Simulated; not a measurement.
## Molecular dynamics, with input and output: NaMgAu2AsS (part 1 of 2)

The run: molecular dynamics of NaMgAu2AsS (interface cell, 12 atoms in the cell). Method and program: DFT, PBE, plane waves, PAW, no spin polarisation.

The structure is a generated stack of layers. Figures and captions count atoms from 1; the log counts them from 0 in places.

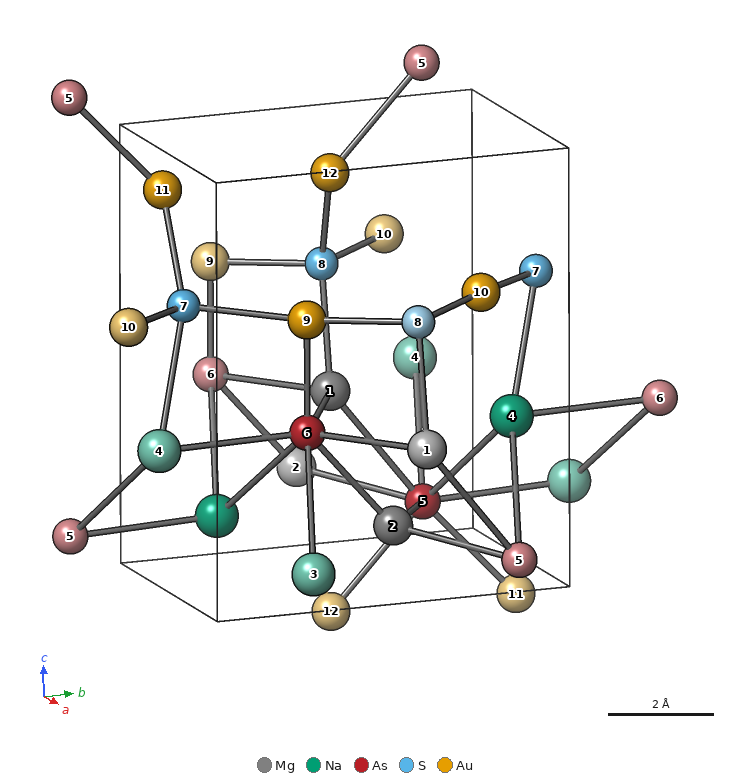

The starting structure (ball-and-stick view of the cell of the calculation, seen slightly off an axis; neighbours outside the cell are drawn fainter; atoms are numbered from 1 in the order of the input).

### Input
```yaml
crystal:
  lattice:
    - [4.94097, 0.03539, -0.015802]
    - [0.053363, 7.256965, 0.013812]
    - [-0.028211, 0.016352, 8.675469]
  atoms:
    - { symbol: Mg, position: [0.253016, 0.526908, 0.384097] }
    - { symbol: Mg, position: [0.758551, 0.565729, 0.14166] }
    - { symbol: Na, position: [0.235426, 0.208672, 0.122518] }
    - { symbol: Na, position: [0.71898, 0.913566, 0.358413] }
    - { symbol: As, position: [0.235158, 0.793003, 0.108778] }
    - { symbol: As, position: [0.760972, 0.322214, 0.372881] }
    - { symbol: S, position: [0.533746, 0.034077, 0.65501] }
    - { symbol: S, position: [0.088301, 0.548033, 0.650815] }
    - { symbol: Au, position: [0.788834, 0.314346, 0.63431] }
    - { symbol: Au, position: [0.824551, 0.798271, 0.663587] }
    - { symbol: Au, position: [0.282615, 0.043948, 0.885065] }
    - { symbol: Au, position: [0.277216, 0.520338, 0.885404] }
  symmetry: { detect: false }
kpoints:
  mp_grid: { grid: [3, 2, 2] }
magnetization:
  spin_polarized: false
scf:
  occupations: { method: fermi_dirac, width: 0.05 }
  algorithm: direct_min
hamiltonian:
  pseudopotentials: { kind: paw }
  xc: pbe
basis:
  ecutwfc: 420
  ecutrho_ratio: 6
md:
  timestep: 2.0
  n_steps: 30
  ensemble: nvt_langevin
  temperature: 900.0
  initial_velocities: maxwell_boltzmann
  seed: 54361
```

Command:
```bash
dft run input.yaml --threads 2 --pin off --max-ram 2560MiB --backend cpu --events-out ev --progress --plain --runs-dir out
```

### Output
```
Engine: dft, aarch64-unknown-linux-gnu
Pseudopotentials: kind: paw
Pseudopotential: Mg, paw, valence charge 10, recommended cutoff 420 eV (normal), Mg.paw
Pseudopotential: Na, paw, valence charge 9, recommended cutoff 420 eV (normal), Na.paw
Pseudopotential: As, paw, valence charge 15, recommended cutoff 420 eV (normal), As.paw
Pseudopotential: S, paw, valence charge 6, recommended cutoff 420 eV (normal), S.paw
Pseudopotential: Au, paw, valence charge 19, recommended cutoff 420 eV (normal), Au.paw
Functional definition: PBE
  parameter kappa = 0.804
  parameter beta = 0.06672455060314922
  exchange = pbe_x(kappa = kappa, mu = beta*pi^2/3)
  correlation = pbe_c(beta = beta)
Crystal: 12 atoms, lattice volume = 311.051 Å³
Basis set: ecut = 420 eV, 6107 PW (Γ), exchange–correlation on 90×120×144 points (8 copies of the dense FFT grid, shifted against one another)
Bands: 94, of which v1, the nominal top of the filled ones, is band 78 counted from 1 (77 counted from 0)
Symmetry: 1 space group operations
k-points: 8 of 12 (time reversal used)
Non-local potential: Mg, projectors of the file, l = 0: 3, l = 1: 2, l = 2: 1
Non-local potential: Na, projectors of the file, l = 0: 3, l = 1: 2, l = 2: 1
Non-local potential: As, projectors of the file, l = 0: 2, l = 1: 2, l = 2: 3, l = 3: 1
Non-local potential: S, projectors of the file, l = 0: 2, l = 1: 2, l = 2: 2
Non-local potential: Au, projectors of the file, l = 0: 3, l = 1: 2, l = 2: 2, l = 3: 1
PAW form: soft (Blöchl's): semilocal exchange-correlation on the pseudo side does not see the compensation charge
PAW one-centre angular grid: Mg, 110 points (default); XC on 64 Gauss nodes
PAW one-centre angular grid: Na, 110 points (default); XC on 64 Gauss nodes
PAW one-centre angular grid: As, 590 points (default); XC on 64 Gauss nodes
PAW one-centre angular grid: S, 110 points (default); XC on 64 Gauss nodes
PAW one-centre angular grid: Au, 590 points (default); XC on 64 Gauss nodes
Initial density: superposition of atomic densities (neutral atoms: chi_scale 0, normalization atom), corrected by the library's trained network
Initial wavefunctions: pseudopotential atomic-orbital guess
Functional: x = pbe(κ = 0.804, μ = 0.2195149727645171), c = pbe(β = 0.06672455060314922)
SCF iter   1: F=—  HF=-70934.716332 eV  |F-HF|=—  |Δ(HF+E_count)|=         —  Δρ=3.82e-3  dr2=7.49e-2  ethr=1.77e-3  ⟨swp⟩=11.2  Hψ=3207  notcnv=1
preconditioner: auto → LDOS  [metal: Δε(μ)=0.107 eV  Ē_g=8.155 eV  σ=0.050 eV  W_gap=0.46  n_scr=72 (ndim 8)  ℏωp=17.9 eV  f_vac=0.120  D(μ)=2.73/eV (n_scr^D=8)  β→1.0]
iter 2 solved again at ethr=2.51e-6 eV; its pass at ethr=4.80e-5 eV (dr2=3.92e-3 eV) is discarded
SCF iter   2: F=—  HF=-70934.704899 eV  |F-HF|=—  |Δ(HF+E_count)|=   1.14e-2  Δρ=9.11e-4  dr2=3.97e-3  ethr=2.51e-6  ⟨swp⟩=2.8  Hψ=3353  notcnv=0  defer=1
SCF iter   3: F=—  HF=-70934.703560 eV  |F-HF|=—  |Δ(HF+E_count)|=   1.34e-3  Δρ=1.50e-4  dr2=8.76e-5  ethr=2.51e-6  ⟨swp⟩=3.0  Hψ=1484  notcnv=0
SCF iter   4: F=—  HF=-70934.703542 eV  |F-HF|=—  |Δ(HF+E_count)|=   1.77e-5  Δρ=2.08e-5  dr2=2.54e-6  ethr=5.62e-8  ⟨swp⟩=4.0  Hψ=1646  notcnv=0
SCF iter   5: F=—  HF=-70934.703542 eV  |F-HF|=—  |Δ(HF+E_count)|=   2.83e-7  Δρ=4.49e-6  dr2=1.13e-7  ethr=1.63e-9  ⟨swp⟩=3.8  Hψ=1755  notcnv=0
SCF iter   6: F=—  HF=-70934.703541 eV  |F-HF|=—  |Δ(HF+E_count)|=   2.74e-8  Δρ=1.01e-6  dr2=5.18e-9  ethr=7.26e-11  ⟨swp⟩=3.0  Hψ=1671  notcnv=0
SCF iter   7: F=-70934.703541 eV  HF=-70934.703541 eV  |F-HF|=7.28e-11  |Δ(HF+E_count)|=   1.43e-9  Δρ=1.39e-7  dr2=4.25e-11  ethr=4.21e-12 (applied; sched 3.32e-12)  ⟨swp⟩=3.2  Hψ=1500  notcnv=0
SCF 1 converged in 7 iterations: F = -70934.703541 eV  dr2 = 4.25e-11
  Residual-converged pass: ⟨swp⟩=3.0  Hψ=1569  notcnv=0  max |occ|·‖R‖ = 1.9e-6 eV (tolerance 2.3e-6 eV)  dr2=4.74e-11  dr2_onsite=2.29e-11  max |Δocc| = 2.1e-10
  greatest PAW one-centre occupation: 1.000 electrons in one spin orbital (limit 2), on the Au atom at site 11 (counted from 0), in its partial waves of l = 0
NSCF: frozen V_eff on 8 k-points
md step     0: t =     0.00 fs  T =   825.0 K  F+E_penalty+E_count = -70934.70354150 eV  E_kin = 1.279674 eV  (7 SCF iters)
Initial density: handed on by an earlier stage of this run
Initial wavefunctions: those handed on with the density
iter 1 solved again at ethr=6.44e-6 eV; its pass at ethr=1.00e-1 eV (dr2=1.01e-2 eV) is discarded
SCF iter   1: F=—  HF=-70934.632622 eV  |F-HF|=—  |Δ(HF+E_count)|=         —  Δρ=1.34e-3  dr2=7.59e-3  ethr=6.44e-6  ⟨swp⟩=6.5  Hψ=4442  notcnv=0
preconditioner: auto → LDOS  [metal: Δε(μ)=0.066 eV  Ē_g=8.152 eV  σ=0.050 eV  W_gap=0.30  n_scr=72 (ndim 8)  ℏωp=17.9 eV  f_vac=0.123  D(μ)=3.46/eV (n_scr^D=10)  β→1.0]
SCF iter   2: F=—  HF=-70934.631416 eV  |F-HF|=—  |Δ(HF+E_count)|=   1.21e-3  Δρ=5.21e-4  dr2=1.35e-3  ethr=4.87e-6  ⟨swp⟩=3.0  Hψ=1690  notcnv=0
SCF iter   3: F=—  HF=-70934.631035 eV  |F-HF|=—  |Δ(HF+E_count)|=   3.81e-4  Δρ=1.76e-4  dr2=4.28e-4  ethr=8.67e-7  ⟨swp⟩=3.1  Hψ=1455  notcnv=0
iter 4 solved again at ethr=7.40e-9 eV; its pass at ethr=2.75e-7 eV (dr2=1.15e-5 eV) is discarded
SCF iter   4: F=—  HF=-70934.630967 eV  |F-HF|=—  |Δ(HF+E_count)|=   6.80e-5  Δρ=3.85e-5  dr2=1.23e-5  ethr=7.40e-9  ⟨swp⟩=3.9  Hψ=2871  notcnv=0
SCF iter   5: F=—  HF=-70934.630964 eV  |F-HF|=—  |Δ(HF+E_count)|=   3.22e-6  Δρ=8.50e-6  dr2=7.47e-7  ethr=7.40e-9  ⟨swp⟩=2.2  Hψ=1383  notcnv=0
SCF iter   6: F=—  HF=-70934.630963 eV  |F-HF|=—  |Δ(HF+E_count)|=   1.47e-7  Δρ=1.75e-6  dr2=1.83e-8  ethr=4.79e-10  ⟨swp⟩=3.0  Hψ=1398  notcnv=0
SCF iter   7: F=-70934.630963 eV  HF=-70934.630963 eV  |F-HF|=3.78e-10  |Δ(HF+E_count)|=   1.08e-9  Δρ=3.57e-7  dr2=4.33e-10  ethr=1.17e-11  ⟨swp⟩=4.0  Hψ=1753  notcnv=0
SCF 2 converged in 7 iterations: F = -70934.630963 eV  dr2 = 4.33e-10
  Residual-converged pass: ⟨swp⟩=3.0  Hψ=1569  notcnv=0  max |occ|·‖R‖ = 2.0e-6 eV (tolerance 2.3e-6 eV)  dr2=4.48e-10  dr2_onsite=1.49e-10  max |Δocc| = 3.2e-10
md step     1: t =     2.00 fs  T =   697.9 K  F+E_penalty+E_count = -70934.63096345 eV  E_kin = 1.082512 eV  (7 SCF iters)
[... from here on the SCF iterations and repeated set-up lines of each step are left out, up to the last step ...]
SCF 3 converged in 7 iterations: F = -70934.579688 eV  dr2 = 3.36e-10
md step     2: t =     4.00 fs  T =   746.6 K  F+E_penalty+E_count = -70934.57968758 eV  E_kin = 1.158080 eV  (7 SCF iters)
SCF 4 converged in 7 iterations: F = -70934.542802 eV  dr2 = 2.99e-10
md step     3: t =     6.00 fs  T =   688.4 K  F+E_penalty+E_count = -70934.54280176 eV  E_kin = 1.067788 eV  (7 SCF iters)
SCF 5 converged in 7 iterations: F = -70934.525128 eV  dr2 = 2.02e-9
md step     4: t =     8.00 fs  T =   703.7 K  F+E_penalty+E_count = -70934.52512798 eV  E_kin = 1.091446 eV  (7 SCF iters)
SCF 6 converged in 6 iterations: F = -70934.539421 eV  dr2 = 6.55e-10
md step     5: t =    10.00 fs  T =   738.4 K  F+E_penalty+E_count = -70934.53942062 eV  E_kin = 1.145282 eV  (6 SCF iters)
SCF 7 converged in 5 iterations: F = -70934.577537 eV  dr2 = 9.97e-10
md step     6: t =    12.00 fs  T =   769.4 K  F+E_penalty+E_count = -70934.57753678 eV  E_kin = 1.193506 eV  (5 SCF iters)
SCF 8 converged in 6 iterations: F = -70934.642621 eV  dr2 = 1.65e-9
md step     7: t =    14.00 fs  T =   828.7 K  F+E_penalty+E_count = -70934.64262069 eV  E_kin = 1.285474 eV  (6 SCF iters)
SCF 9 converged in 6 iterations: F = -70934.727668 eV  dr2 = 3.35e-10
md step     8: t =    16.00 fs  T =   860.2 K  F+E_penalty+E_count = -70934.72766834 eV  E_kin = 1.334250 eV  (6 SCF iters)
SCF 10 converged in 6 iterations: F = -70934.817946 eV  dr2 = 3.06e-10
md step     9: t =    18.00 fs  T =   820.9 K  F+E_penalty+E_count = -70934.81794599 eV  E_kin = 1.273244 eV  (6 SCF iters)
SCF 11 converged in 7 iterations: F = -70934.917207 eV  dr2 = 6.72e-10
md step    10: t =    20.00 fs  T =   885.5 K  F+E_penalty+E_count = -70934.91720658 eV  E_kin = 1.373521 eV  (7 SCF iters)
SCF 12 converged in 6 iterations: F = -70935.025454 eV  dr2 = 5.95e-10
md step    11: t =    22.00 fs  T =   926.1 K  F+E_penalty+E_count = -70935.02545355 eV  E_kin = 1.436552 eV  (6 SCF iters)
SCF 13 converged in 6 iterations: F = -70935.138354 eV  dr2 = 2.89e-10
md step    12: t =    24.00 fs  T =  1082.7 K  F+E_penalty+E_count = -70935.13835409 eV  E_kin = 1.679457 eV  (6 SCF iters)
SCF 14 converged in 6 iterations: F = -70935.249160 eV  dr2 = 1.55e-9
md step    13: t =    26.00 fs  T =  1138.3 K  F+E_penalty+E_count = -70935.24916030 eV  E_kin = 1.765676 eV  (6 SCF iters)
SCF 15 converged in 6 iterations: F = -70935.353844 eV  dr2 = 7.66e-10
md step    14: t =    28.00 fs  T =  1170.7 K  F+E_penalty+E_count = -70935.35384396 eV  E_kin = 1.815843 eV  (6 SCF iters)
SCF 16 converged in 5 iterations: F = -70935.443100 eV  dr2 = 1.10e-9
md step    15: t =    30.00 fs  T =  1181.7 K  F+E_penalty+E_count = -70935.44310022 eV  E_kin = 1.832947 eV  (5 SCF iters)
SCF 17 converged in 6 iterations: F = -70935.518842 eV  dr2 = 4.37e-10
md step    16: t =    32.00 fs  T =  1243.0 K  F+E_penalty+E_count = -70935.51884170 eV  E_kin = 1.928106 eV  (6 SCF iters)
SCF 18 converged in 6 iterations: F = -70935.583127 eV  dr2 = 2.70e-10
md step    17: t =    34.00 fs  T =  1280.9 K  F+E_penalty+E_count = -70935.58312701 eV  E_kin = 1.986880 eV  (6 SCF iters)
SCF 19 converged in 6 iterations: F = -70935.632692 eV  dr2 = 2.02e-10
md step    18: t =    36.00 fs  T =  1274.3 K  F+E_penalty+E_count = -70935.63269245 eV  E_kin = 1.976547 eV  (6 SCF iters)
SCF 20 converged in 5 iterations: F = -70935.664495 eV  dr2 = 2.23e-9
md step    19: t =    38.00 fs  T =  1211.7 K  F+E_penalty+E_count = -70935.66449522 eV  E_kin = 1.879419 eV  (5 SCF iters)
SCF 21 converged in 7 iterations: F = -70935.684441 eV  dr2 = 9.32e-11
md step    20: t =    40.00 fs  T =  1175.3 K  F+E_penalty+E_count = -70935.68444103 eV  E_kin = 1.823061 eV  (7 SCF iters)
SCF 22 converged in 6 iterations: F = -70935.700679 eV  dr2 = 1.38e-10
md step    21: t =    42.00 fs  T =  1180.1 K  F+E_penalty+E_count = -70935.70067853 eV  E_kin = 1.830417 eV  (6 SCF iters)
SCF 23 converged in 6 iterations: F = -70935.707355 eV  dr2 = 4.67e-10
md step    22: t =    44.00 fs  T =  1115.2 K  F+E_penalty+E_count = -70935.70735475 eV  E_kin = 1.729847 eV  (6 SCF iters)
SCF 24 converged in 5 iterations: F = -70935.704948 eV  dr2 = 2.61e-9
md step    23: t =    46.00 fs  T =  1096.4 K  F+E_penalty+E_count = -70935.70494774 eV  E_kin = 1.700612 eV  (5 SCF iters)
SCF 25 converged in 5 iterations: F = -70935.703925 eV  dr2 = 2.90e-9
md step    24: t =    48.00 fs  T =  1068.1 K  F+E_penalty+E_count = -70935.70392533 eV  E_kin = 1.656771 eV  (5 SCF iters)
SCF 26 converged in 6 iterations: F = -70935.704196 eV  dr2 = 1.87e-10
md step    25: t =    50.00 fs  T =  1103.0 K  F+E_penalty+E_count = -70935.70419568 eV  E_kin = 1.710808 eV  (6 SCF iters)
SCF 27 converged in 6 iterations: F = -70935.700158 eV  dr2 = 1.13e-10
md step    26: t =    52.00 fs  T =  1063.3 K  F+E_penalty+E_count = -70935.70015789 eV  E_kin = 1.649275 eV  (6 SCF iters)
SCF 28 converged in 5 iterations: F = -70935.694718 eV  dr2 = 2.43e-9
md step    27: t =    54.00 fs  T =  1069.0 K  F+E_penalty+E_count = -70935.69471841 eV  E_kin = 1.658146 eV  (5 SCF iters)
SCF 29 converged in 5 iterations: F = -70935.695876 eV  dr2 = 7.58e-10
md step    28: t =    56.00 fs  T =  1003.3 K  F+E_penalty+E_count = -70935.69587591 eV  E_kin = 1.556289 eV  (5 SCF iters)
SCF 30 converged in 5 iterations: F = -70935.707441 eV  dr2 = 6.52e-10
md step    29: t =    58.00 fs  T =  1042.3 K  F+E_penalty+E_count = -70935.70744127 eV  E_kin = 1.616743 eV  (5 SCF iters)
iter 1 solved again at ethr=4.50e-6 eV; its pass at ethr=1.00e-1 eV (dr2=7.03e-3 eV) is discarded
SCF iter   1: F=—  HF=-70935.729439 eV  |F-HF|=—  |Δ(HF+E_count)|=         —  Δρ=1.69e-3  dr2=7.46e-3  ethr=4.50e-6  ⟨swp⟩=8.6  Hψ=4589  notcnv=1
preconditioner: auto → LDOS  [metal: Δε(μ)=0.035 eV  Ē_g=7.817 eV  σ=0.050 eV  W_gap=0.17  n_scr=72 (ndim 8)  ℏωp=17.9 eV  f_vac=0.126  D(μ)=1.96/eV (n_scr^D=4)  β→1.0]
SCF iter   2: F=—  HF=-70935.728118 eV  |F-HF|=—  |Δ(HF+E_count)|=   1.32e-3  Δρ=6.41e-4  dr2=2.41e-3  ethr=4.50e-6  ⟨swp⟩=4.0  Hψ=1763  notcnv=0
iter 3 solved again at ethr=1.24e-7 eV; its pass at ethr=1.55e-6 eV (dr2=1.93e-4 eV) is discarded
SCF iter   3: F=—  HF=-70935.727413 eV  |F-HF|=—  |Δ(HF+E_count)|=   7.05e-4  Δρ=1.39e-4  dr2=2.00e-4  ethr=1.24e-7  ⟨swp⟩=3.0  Hψ=2789  notcnv=0
SCF iter   4: F=—  HF=-70935.727367 eV  |F-HF|=—  |Δ(HF+E_count)|=   4.56e-5  Δρ=3.23e-5  dr2=9.34e-6  ethr=1.24e-7  ⟨swp⟩=3.0  Hψ=1397  notcnv=0
SCF iter   5: F=—  HF=-70935.727364 eV  |F-HF|=—  |Δ(HF+E_count)|=   2.55e-6  Δρ=2.93e-6  dr2=6.91e-8  ethr=5.99e-9  ⟨swp⟩=3.0  Hψ=1416  notcnv=0
SCF iter   6: F=-70935.727365 eV  HF=-70935.727365 eV  |F-HF|=1.94e-9  |Δ(HF+E_count)|=   1.59e-8  Δρ=6.78e-7  dr2=1.53e-9  ethr=4.43e-11  ⟨swp⟩=4.0  Hψ=1873  notcnv=0
SCF 31 converged in 6 iterations: F = -70935.727365 eV  dr2 = 1.53e-9
  Residual-converged pass: ⟨swp⟩=3.0  Hψ=1789  notcnv=0  max |occ|·‖R‖ = 2.0e-6 eV (tolerance 2.3e-6 eV)  dr2=1.54e-9  dr2_onsite=1.11e-9  max |Δocc| = 4.0e-10
md step    30: t =    60.00 fs  T =  1037.4 K  F+E_penalty+E_count = -70935.72736450 eV  E_kin = 1.609141 eV  (6 SCF iters)
```

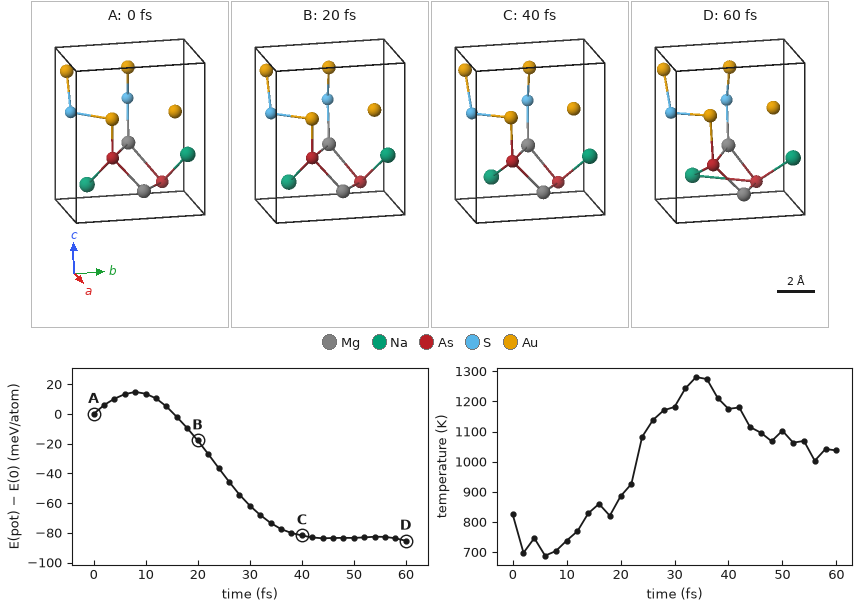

Frames of the molecular dynamics (ball-and-stick, simulation cell, seen slightly off an axis) above the curves, on which the letters mark them. The trajectory kept here has 31 frames over 60 fs. The temperature starts at 825 K, ranges from 688 to 1281 K and averages 1134 K over the second half. The potential energy ends 85.3 meV/atom below its first value. With the common drift removed, the root-mean-square displacement is 0.33 Å, and Na3 has moved furthest (0.59 Å).

```
NSCF: frozen V_eff on 8 k-points
the band table was solved once a step of the walk had ended and its energy, with any forces and stress, was formed, with the checks that follow a solve (3297 applications of the Hamiltonian). They found nothing against the state; the energy, forces and stress were not computed again (output.eigenvalues in the input reference)
SCF converged after 6 iterations
Stability not checked: this state was not tested for a lower state beside it, because a direct minimisation reached the state, and no test of it is asked (direct_minimisation; see scf.lower_state_search)
Free energy (F): -70935.727365 eV
Harris-Foulkes:  -70935.727365 eV  (|F-HF|=1.94e-9)
Internal energy: -70935.711920 eV  (E = F + TS)
E sigma→0 (E₀):  -70935.719642 eV
Entropy (-TS):   -0.015445 eV (-1.287 meV/atom)
Fermi energy:    7.169003 eV
--- Per-component energies (eV) ---
  E_band       = -3423.068637
  E_kinetic    = 3227.911937
  E_local      = -22982.897089  (includes V_loc(G=0)·N_el)
  E_nonlocal   = -566.158545
  E_hartree    = 9816.107381
  E_xc         = -1395.104382
  E_vxc        = -1601.311821  (∫ρ·V_xc dr)
  E_paw        = -44810.987465  (= ΣΔE_a)
  E_vpaw       = -1132.829907  (= ΣTr[D̂ρ^β])
  E_aug_tail   = 0.000797  (compensation charges beyond the density's cutoff)
  E_ewald      = -14224.584554
  E_smearing   = -0.015445  (= −TS)
  E_closure    = 0.000000  (closes the sum)
  Σ components = -70935.727365   (vs F -70935.727365, Δ=0.00e0)
--- Forces (eV/Å), atoms counted from 1 ---
  atom   1  Mg    -0.07614426     0.30064227     0.83100188
  atom   2  Mg     0.86910850    -0.15128560    -0.33458065
  atom   3  Na     0.85838281    -1.04554363    -1.34717355
  atom   4  Na    -0.11063569    -0.30039024     0.14795323
  atom   5  As    -0.48104596     0.66124663    -0.06245461
  atom   6  As    -1.11634458     1.03138257     0.03671017
  atom   7  S      0.14597103    -0.43397771     0.96379347
  atom   8  S     -1.03462173    -0.13360739    -0.36941198
  atom   9  Au     0.47611872     0.00412642    -0.15248584
  atom  10  Au    -0.24973293     0.57152189    -0.57971463
  atom  11  Au     0.40897906    -0.91872250    -0.10291093
  atom  12  Au     0.30994518     0.41460154     0.96924796
  max |Σ_I F_I| component: 2.55e-5 eV/Å
--- Band table (eV; the first three rows and the last of 8) ---
  k-point 0: bands = ["-98.3535", "-97.9704", "-97.8891", "-97.3891", "-69.4611", "-69.1337", "-50.0249", "-49.7304", "-49.6664", "-49.6642", "-49.5875", "-49.3451", "-49.2542", "-49.2420", "-49.1973", "-48.9865", "-48.8329", "-48.7490", "-45.5084", "-45.1921", "-36.2750", "-36.2002", "-36.1741", "-35.9260", "-35.8859", "-35.8522", "-28.2890", "-28.2805", "-28.2426", "-28.2066", "-28.2041", "-27.4180", "-27.4114", "-27.3901", "-27.3693", "-27.3675", "-17.4459", "-17.4207", "-17.4157", "-17.1775", "-17.1160", "-17.0867", "-6.8660", "-5.8961", "-3.7455", "-2.8452", "0.5030", "0.7832", "1.1450", "2.0384", "2.3439", "2.4300", "2.6683", "2.8262", "2.9780", "3.0485", "3.1185", "3.2968", "3.4234", "3.5640", "3.5930", "3.7468", "3.7704", "3.8758", "3.9600", "4.0522", "4.2950", "4.4824", "4.6315", "4.7511", "4.9782", "5.1299", "5.2397", "5.4464", "5.6112", "5.9886", "6.1755", "6.5806", "7.1538", "8.0612", "8.4909", "8.8386", "9.1881", "9.9285", "10.1074", "10.4994", "10.8436", "11.1423", "11.4160", "11.6882", "12.1837", "12.6398", "13.0105", "13.1546"]
```

Cost: the run behind this (12 atoms in its input) took 39 min of wall time on 2 threads (processor not recorded). The program was a development build.
